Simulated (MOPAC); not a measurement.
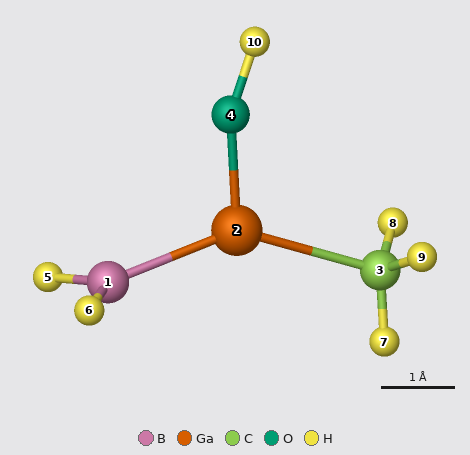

**Figure 1.** The structure as given in the input (ball-and-stick view, seen at a tilt; atoms are numbered from 1 in the order of the input). Sticks mark near contacts.

# Run report: CH$_{6}$BGaO, geometry relaxation (part 1 of 2)

CH$_{6}$BGaO, SMILES [BH2][Ga]([CH3])[OH], computed with PM6-D3H4X, closed shell, dispersion D3H4X (MOPAC 23.2.5).

The atoms were displaced at random from an optimised geometry.

### Input (input.mop)
```
bfgs cycles=300 gnorm=0.01 pm6-d3h4x aux(precision=6) t=10m threads=1
PM6-D3H4X optimise

B     -1.522375 +1     1.422723 +1    -0.687610 +1
Ga    -0.086320 +1     0.098714 +1    -0.188729 +1
C      0.443310 +1    -1.512066 +1     1.185610 +1
O      1.234121 +1     0.656127 +1    -1.053652 +1
H     -2.172819 +1     1.027133 +1    -1.661561 +1
H     -1.741877 +1     2.344999 +1    -0.228146 +1
H     -0.340352 +1    -1.765922 +1     1.767873 +1
H      0.848666 +1    -2.280369 +1     0.549372 +1
H      1.130552 +1    -1.036410 +1     1.807393 +1
H      2.243194 +1     0.667155 +1    -1.410922 +1
```

Run as:
```bash
mopac input.mop
```

### Log
```
MOPAC v23.2.5
PM6-D3H4X CALCULATION RESULTS

 *  PM6-D3H4   - CORRECT DISPERSION AND HYDROGEN BOND TERMS USING THE D3H4 METHOD
 *  BFGS       - USE THE BFGS GEOMETRY OPTIMIZER
 *  THREADS=1  - MULTI-THREADING NOT USED
 *  CYCLES=    - DO A MAXIMUM OF 300 STEPS
 *  GNORM      - EXIT WHEN GRADIENT NORM DROPS BELOW 0.010
 *  AUX        - OUTPUT AUXILIARY INFORMATION
bfgs cycles=300 gnorm=0.01 pm6-d3h4x aux(precision=6) t=10m threads=1
 PM6-D3H4X optimise

   ATOM   CHEMICAL          X               Y               Z
  NUMBER   SYMBOL      (ANGSTROMS)     (ANGSTROMS)     (ANGSTROMS)

     1       B         -1.52237500  *   1.42272300  *  -0.68761000  *
     2      Ga         -0.08632000  *   0.09871400  *  -0.18872900  *
     3       C          0.44331000  *  -1.51206600  *   1.18561000  *
     4       O          1.23412100  *   0.65612700  *  -1.05365200  *
     5       H         -2.17281900  *   1.02713300  *  -1.66156100  *
     6       H         -1.74187700  *   2.34499900  *  -0.22814600  *
     7       H         -0.34035200  *  -1.76592200  *   1.76787300  *
     8       H          0.84866600  *  -2.28036900  *   0.54937200  *
     9       H          1.13055200  *  -1.03641000  *   1.80739300  *
    10       H          2.24319400  *   0.66715500  *  -1.41092200  *

          CARTESIAN COORDINATES

    NO.       ATOM           X           Y           Z

     1         B         -1.5224      1.4227     -0.6876
     2        Ga         -0.0863      0.0987     -0.1887
     3         C          0.4433     -1.5121      1.1856
     4         O          1.2341      0.6561     -1.0537
     5         H         -2.1728      1.0271     -1.6616
     6         H         -1.7419      2.3450     -0.2281
     7         H         -0.3404     -1.7659      1.7679
     8         H          0.8487     -2.2804      0.5494
     9         H          1.1306     -1.0364      1.8074
    10         H          2.2432      0.6672     -1.4109

           Empirical Formula: C H6 O B Ga  =    10 atoms

      MOLECULAR POINT GROUP   :   Cs

      RHF CALCULATION, NO. OF DOUBLY OCCUPIED LEVELS = 11

          Geometry optimization using BFGS
 CYCLE:     1 TIME:   0.000 TIME LEFT: 10.00M  GRAD.:    79.742 HEAT:  49.67285
 CYCLE:     2 TIME:   0.008 TIME LEFT: 10.00M  GRAD.:    73.883 HEAT:  46.42507
 CYCLE:     3 TIME:   0.000 TIME LEFT: 10.00M  GRAD.:    44.931 HEAT:  44.02904
 CYCLE:     4 TIME:   0.008 TIME LEFT: 10.00M  GRAD.:    31.576 HEAT:  42.57020
 CYCLE:     5 TIME:   0.008 TIME LEFT: 10.00M  GRAD.:    24.517 HEAT:  41.31413
 CYCLE:     6 TIME:   0.008 TIME LEFT: 10.00M  GRAD.:    17.598 HEAT:  40.33529
 CYCLE:     7 TIME:   0.008 TIME LEFT: 10.00M  GRAD.:    12.496 HEAT:  39.91276
 CYCLE:     8 TIME:   0.016 TIME LEFT: 10.00M  GRAD.:     9.083 HEAT:  39.67680
 CYCLE:     9 TIME:   0.008 TIME LEFT: 10.00M  GRAD.:     8.040 HEAT:  39.53339
 CYCLE:    10 TIME:   0.008 TIME LEFT: 10.00M  GRAD.:     8.415 HEAT:  39.38794
 CYCLE:    11 TIME:   0.008 TIME LEFT: 10.00M  GRAD.:     8.974 HEAT:  39.25800
 CYCLE:    12 TIME:   0.000 TIME LEFT: 10.00M  GRAD.:     8.583 HEAT:  39.13529
 CYCLE:    13 TIME:   0.008 TIME LEFT: 10.00M  GRAD.:     7.360 HEAT:  39.02928
 CYCLE:    14 TIME:   0.008 TIME LEFT: 10.00M  GRAD.:     5.995 HEAT:  38.93715
 CYCLE:    15 TIME:   0.000 TIME LEFT: 10.00M  GRAD.:     3.976 HEAT:  38.88426
 CYCLE:    16 TIME:   0.008 TIME LEFT: 10.00M  GRAD.:     2.509 HEAT:  38.85843
 CYCLE:    17 TIME:   0.000 TIME LEFT: 10.00M  GRAD.:     2.192 HEAT:  38.84667
 CYCLE:    18 TIME:   0.008 TIME LEFT: 10.00M  GRAD.:     2.276 HEAT:  38.83620
 CYCLE:    19 TIME:   0.000 TIME LEFT: 10.00M  GRAD.:     1.965 HEAT:  38.82822
 CYCLE:    20 TIME:   0.008 TIME LEFT: 10.00M  GRAD.:     1.558 HEAT:  38.82316
 CYCLE:    21 TIME:   0.008 TIME LEFT: 10.00M  GRAD.:     1.281 HEAT:  38.82030
 CYCLE:    22 TIME:   0.000 TIME LEFT: 10.00M  GRAD.:     1.298 HEAT:  38.81768
 CYCLE:    23 TIME:   0.008 TIME LEFT: 10.00M  GRAD.:     1.447 HEAT:  38.81414
 CYCLE:    24 TIME:   0.023 TIME LEFT: 10.00M  GRAD.:     1.493 HEAT:  38.80951
 CYCLE:    25 TIME:   0.008 TIME LEFT: 10.00M  GRAD.:     1.551 HEAT:  38.80386
 CYCLE:    26 TIME:   0.000 TIME LEFT: 10.00M  GRAD.:     1.615 HEAT:  38.79788
 CYCLE:    27 TIME:   0.008 TIME LEFT: 10.00M  GRAD.:     1.788 HEAT:  38.79171
 CYCLE:    28 TIME:   0.008 TIME LEFT: 10.00M  GRAD.:     2.436 HEAT:  38.78366
 CYCLE:    29 TIME:   0.008 TIME LEFT: 10.00M  GRAD.:     2.115 HEAT:  38.76820
 CYCLE:    30 TIME:   0.016 TIME LEFT: 10.00M  GRAD.:     1.472 HEAT:  38.75942
 CYCLE:    31 TIME:   0.008 TIME LEFT: 10.00M  GRAD.:     0.633 HEAT:  38.75674
 CYCLE:    32 TIME:   0.000 TIME LEFT: 10.00M  GRAD.:     0.473 HEAT:  38.75603
 CYCLE:    33 TIME:   0.008 TIME LEFT: 10.00M  GRAD.:     0.411 HEAT:  38.75558
 CYCLE:    34 TIME:   0.008 TIME LEFT: 10.00M  GRAD.:     0.336 HEAT:  38.75520
 CYCLE:    35 TIME:   0.000 TIME LEFT: 10.00M  GRAD.:     0.282 HEAT:  38.75501
 CYCLE:    36 TIME:   0.031 TIME LEFT: 10.00M  GRAD.:     0.273 HEAT:  38.75487
 CYCLE:    37 TIME:   0.008 TIME LEFT: 10.00M  GRAD.:     0.310 HEAT:  38.75468
 CYCLE:    38 TIME:   0.000 TIME LEFT: 10.00M  GRAD.:     0.433 HEAT:  38.75430
 CYCLE:    39 TIME:   0.008 TIME LEFT: 10.00M  GRAD.:     0.598 HEAT:  38.75360
 CYCLE:    40 TIME:   0.008 TIME LEFT: 10.00M  GRAD.:     0.611 HEAT:  38.75264
 CYCLE:    41 TIME:   0.008 TIME LEFT:  9.99M  GRAD.:     1.014 HEAT:  38.75039
 CYCLE:    42 TIME:   0.008 TIME LEFT:  9.99M  GRAD.:     0.589 HEAT:  38.74968
 CYCLE:    43 TIME:   0.000 TIME LEFT:  9.99M  GRAD.:     0.540 HEAT:  38.74896
 CYCLE:    44 TIME:   0.008 TIME LEFT:  9.99M  GRAD.:     0.485 HEAT:  38.74834
 CYCLE:    45 TIME:   0.008 TIME LEFT:  9.99M  GRAD.:     0.438 HEAT:  38.74788
 CYCLE:    46 TIME:   0.000 TIME LEFT:  9.99M  GRAD.:     0.293 HEAT:  38.74757
 CYCLE:    47 TIME:   0.008 TIME LEFT:  9.99M  GRAD.:     0.282 HEAT:  38.74733
 CYCLE:    48 TIME:   0.000 TIME LEFT:  9.99M  GRAD.:     0.388 HEAT:  38.74693
 CYCLE:    49 TIME:   0.008 TIME LEFT:  9.99M  GRAD.:     0.322 HEAT:  38.74663
 CYCLE:    50 TIME:   0.031 TIME LEFT:  9.99M  GRAD.:     0.325 HEAT:  38.74649
 CYCLE:    51 TIME:   0.008 TIME LEFT:  9.99M  GRAD.:     0.335 HEAT:  38.74620
 CYCLE:    52 TIME:   0.008 TIME LEFT:  9.99M  GRAD.:     0.331 HEAT:  38.74573
 CYCLE:    53 TIME:   0.008 TIME LEFT:  9.99M  GRAD.:     0.306 HEAT:  38.74492
 CYCLE:    54 TIME:   0.008 TIME LEFT:  9.99M  GRAD.:     0.295 HEAT:  38.74476
 CYCLE:    55 TIME:   0.008 TIME LEFT:  9.99M  GRAD.:     0.107 HEAT:  38.74466
 CYCLE:    56 TIME:   0.008 TIME LEFT:  9.99M  GRAD.:     0.113 HEAT:  38.74456
 CYCLE:    57 TIME:   0.000 TIME LEFT:  9.99M  GRAD.:     0.039 HEAT:  38.74454
 CYCLE:    58 TIME:   0.008 TIME LEFT:  9.99M  GRAD.:     0.022 HEAT:  38.74454
 CYCLE:    59 TIME:   0.008 TIME LEFT:  9.99M  GRAD.:     0.017 HEAT:  38.74453
 CYCLE:    60 TIME:   0.000 TIME LEFT:  9.99M  GRAD.:     0.019 HEAT:  38.74453
 CYCLE:    61 TIME:   0.008 TIME LEFT:  9.99M  GRAD.:     0.027 HEAT:  38.74453
 CYCLE:    62 TIME:   0.023 TIME LEFT:  9.99M  GRAD.:     0.025 HEAT:  38.74453
 CYCLE:    63 TIME:   0.008 TIME LEFT:  9.99M  GRAD.:     0.025 HEAT:  38.74453

                    NO POINT LOWER IN ENERGY THAN THE STARTING POINT
                    COULD BE FOUND IN THE LINE MINIMIZATION
 CYCLE:    64 TIME:   0.008 TIME LEFT:  9.99M  GRAD.:     0.025 HEAT:  38.74453
 CYCLE:    65 TIME:   0.008 TIME LEFT:  9.99M  GRAD.:     0.029 HEAT:  38.74453
 CYCLE:    66 TIME:   0.008 TIME LEFT:  9.99M  GRAD.:     0.053 HEAT:  38.74453
 CYCLE:    67 TIME:   0.008 TIME LEFT:  9.99M  GRAD.:     0.047 HEAT:  38.74453
 CYCLE:    68 TIME:   0.008 TIME LEFT:  9.99M  GRAD.:     0.039 HEAT:  38.74453
 CYCLE:    69 TIME:   0.008 TIME LEFT:  9.99M  GRAD.:     0.031 HEAT:  38.74453
 CYCLE:    70 TIME:   0.008 TIME LEFT:  9.99M  GRAD.:     0.038 HEAT:  38.74453
 CYCLE:    71 TIME:   0.000 TIME LEFT:  9.99M  GRAD.:     0.029 HEAT:  38.74453
 CYCLE:    72 TIME:   0.008 TIME LEFT:  9.99M  GRAD.:     0.029 HEAT:  38.74453
 CYCLE:    73 TIME:   0.008 TIME LEFT:  9.99M  GRAD.:     0.028 HEAT:  38.74453
 CYCLE:    74 TIME:   0.031 TIME LEFT:  9.99M  GRAD.:     0.039 HEAT:  38.74453
 CYCLE:    75 TIME:   0.000 TIME LEFT:  9.99M  GRAD.:     0.042 HEAT:  38.74453
 CYCLE:    76 TIME:   0.008 TIME LEFT:  9.99M  GRAD.:     0.024 HEAT:  38.74453
 CYCLE:    77 TIME:   0.008 TIME LEFT:  9.99M  GRAD.:     0.022 HEAT:  38.74453
 CYCLE:    78 TIME:   0.008 TIME LEFT:  9.99M  GRAD.:     0.033 HEAT:  38.74453
 CYCLE:    79 TIME:   0.000 TIME LEFT:  9.99M  GRAD.:     0.027 HEAT:  38.74453
 CYCLE:    80 TIME:   0.008 TIME LEFT:  9.99M  GRAD.:     0.033 HEAT:  38.74453
 CYCLE:    81 TIME:   0.008 TIME LEFT:  9.99M  GRAD.:     0.032 HEAT:  38.74453
 CYCLE:    82 TIME:   0.008 TIME LEFT:  9.99M  GRAD.:     0.040 HEAT:  38.74453
 CYCLE:    83 TIME:   0.000 TIME LEFT:  9.99M  GRAD.:     0.035 HEAT:  38.74453
 CYCLE:    84 TIME:   0.008 TIME LEFT:  9.99M  GRAD.:     0.041 HEAT:  38.74453
 CYCLE:    85 TIME:   0.000 TIME LEFT:  9.99M  GRAD.:     0.040 HEAT:  38.74453
 CYCLE:    86 TIME:   0.008 TIME LEFT:  9.99M  GRAD.:     0.049 HEAT:  38.74453
 CYCLE:    87 TIME:   0.031 TIME LEFT:  9.99M  GRAD.:     0.043 HEAT:  38.74453
 CYCLE:    88 TIME:   0.008 TIME LEFT:  9.99M  GRAD.:     0.047 HEAT:  38.74453
 CYCLE:    89 TIME:   0.008 TIME LEFT:  9.99M  GRAD.:     0.047 HEAT:  38.74453
 CYCLE:    90 TIME:   0.008 TIME LEFT:  9.99M  GRAD.:     0.056 HEAT:  38.74453
 CYCLE:    91 TIME:   0.008 TIME LEFT:  9.99M  GRAD.:     0.054 HEAT:  38.74453
 CYCLE:    92 TIME:   0.008 TIME LEFT:  9.99M  GRAD.:     0.051 HEAT:  38.74453
 CYCLE:    93 TIME:   0.008 TIME LEFT:  9.99M  GRAD.:     0.054 HEAT:  38.74453
 CYCLE:    94 TIME:   0.000 TIME LEFT:  9.99M  GRAD.:     0.053 HEAT:  38.74453
 CYCLE:    95 TIME:   0.008 TIME LEFT:  9.99M  GRAD.:     0.056 HEAT:  38.74453
 CYCLE:    96 TIME:   0.008 TIME LEFT:  9.99M  GRAD.:     0.055 HEAT:  38.74453
 CYCLE:    97 TIME:   0.008 TIME LEFT:  9.99M  GRAD.:     0.054 HEAT:  38.74453

                    NO POINT LOWER IN ENERGY THAN THE STARTING POINT
                    COULD BE FOUND IN THE LINE MINIMIZATION
 CYCLE:    98 TIME:   0.031 TIME LEFT:  9.99M  GRAD.:     0.054 HEAT:  38.74453
 CYCLE:    99 TIME:   0.008 TIME LEFT:  9.99M  GRAD.:     0.032 HEAT:  38.74453
 CYCLE:   100 TIME:   0.008 TIME LEFT:  9.99M  GRAD.:     0.051 HEAT:  38.74453
 CYCLE:   101 TIME:   0.008 TIME LEFT:  9.99M  GRAD.:     0.033 HEAT:  38.74453
 CYCLE:   102 TIME:   0.000 TIME LEFT:  9.99M  GRAD.:     0.049 HEAT:  38.74453
 CYCLE:   103 TIME:   0.008 TIME LEFT:  9.99M  GRAD.:     0.045 HEAT:  38.74453
 CYCLE:   104 TIME:   0.008 TIME LEFT:  9.99M  GRAD.:     0.042 HEAT:  38.74453
 CYCLE:   105 TIME:   0.008 TIME LEFT:  9.99M  GRAD.:     0.037 HEAT:  38.74453
 CYCLE:   106 TIME:   0.008 TIME LEFT:  9.99M  GRAD.:     0.037 HEAT:  38.74453

                    NO POINT LOWER IN ENERGY THAN THE STARTING POINT
                    COULD BE FOUND IN THE LINE MINIMIZATION
 CYCLE:   107 TIME:   0.008 TIME LEFT:  9.99M  GRAD.:     0.037 HEAT:  38.74453
 CYCLE:   108 TIME:   0.016 TIME LEFT:  9.99M  GRAD.:     0.050 HEAT:  38.74452
 CYCLE:   109 TIME:   0.023 TIME LEFT:  9.99M  GRAD.:     0.057 HEAT:  38.74452
 CYCLE:   110 TIME:   0.008 TIME LEFT:  9.99M  GRAD.:     0.055 HEAT:  38.74452
 CYCLE:   111 TIME:   0.008 TIME LEFT:  9.99M  GRAD.:     0.077 HEAT:  38.74452
 CYCLE:   112 TIME:   0.000 TIME LEFT:  9.99M  GRAD.:     0.066 HEAT:  38.74452
 CYCLE:   113 TIME:   0.008 TIME LEFT:  9.99M  GRAD.:     0.057 HEAT:  38.74452
 CYCLE:   114 TIME:   0.008 TIME LEFT:  9.98M  GRAD.:     0.060 HEAT:  38.74452
 CYCLE:   115 TIME:   0.008 TIME LEFT:  9.98M  GRAD.:     0.054 HEAT:  38.74452
 CYCLE:   116 TIME:   0.008 TIME LEFT:  9.98M  GRAD.:     0.053 HEAT:  38.74452
 CYCLE:   117 TIME:   0.000 TIME LEFT:  9.98M  GRAD.:     0.050 HEAT:  38.74452
 CYCLE:   118 TIME:   0.008 TIME LEFT:  9.98M  GRAD.:     0.043 HEAT:  38.74452
 CYCLE:   119 TIME:   0.016 TIME LEFT:  9.98M  GRAD.:     0.042 HEAT:  38.74452
 CYCLE:   120 TIME:   0.031 TIME LEFT:  9.98M  GRAD.:     0.047 HEAT:  38.74452
 CYCLE:   121 TIME:   0.016 TIME LEFT:  9.98M  GRAD.:     0.045 HEAT:  38.74452
 CYCLE:   122 TIME:   0.008 TIME LEFT:  9.98M  GRAD.:     0.043 HEAT:  38.74452
 CYCLE:   123 TIME:   0.008 TIME LEFT:  9.98M  GRAD.:     0.041 HEAT:  38.74452
 CYCLE:   124 TIME:   0.008 TIME LEFT:  9.98M  GRAD.:     0.041 HEAT:  38.74452
 CYCLE:   125 TIME:   0.008 TIME LEFT:  9.98M  GRAD.:     0.041 HEAT:  38.74452
 CYCLE:   126 TIME:   0.008 TIME LEFT:  9.98M  GRAD.:     0.040 HEAT:  38.74452

 HEAT OF FORMATION IS ESSENTIALLY STATIONARY

 -------------------------------------------------------------------------------
 bfgs cycles=300 gnorm=0.01 pm6-d3h4x aux(precision=6) t=10m threads=1
 PM6-D3H4X optimise

     PETERS TEST WAS SATISFIED IN BFGS OPTIMIZATION
     SCF FIELD WAS ACHIEVED

                              PM6-D3H4X CALCULATION

          FINAL HEAT OF FORMATION =         38.74452 KCAL/MOL =     162.10709 KJ/MOL

          COSMO AREA              =        127.89 SQUARE ANGSTROMS
          COSMO VOLUME            =        111.21 CUBIC ANGSTROMS

          GRADIENT NORM           =          0.03934          =       0.01244 PER ATOM
          IONIZATION POTENTIAL    =          9.093668 EV
          HOMO LUMO ENERGIES (EV) =         -9.094 -0.614
          NO. OF FILLED LEVELS    =         11
          MOLECULAR WEIGHT        =        114.6028         POINT GROUP:  C1

          MOLECULAR DIMENSIONS (Angstroms)

            Atom       Atom       Distance
            H     8    H     6     5.59250
            H     7    H    10     4.24000
            H     9    H     5     3.70529

          SCF CALCULATIONS        =        287

          WALL-CLOCK TIME         =      1.047 SECONDS
          COMPUTATION TIME        =      0.507 SECONDS
```
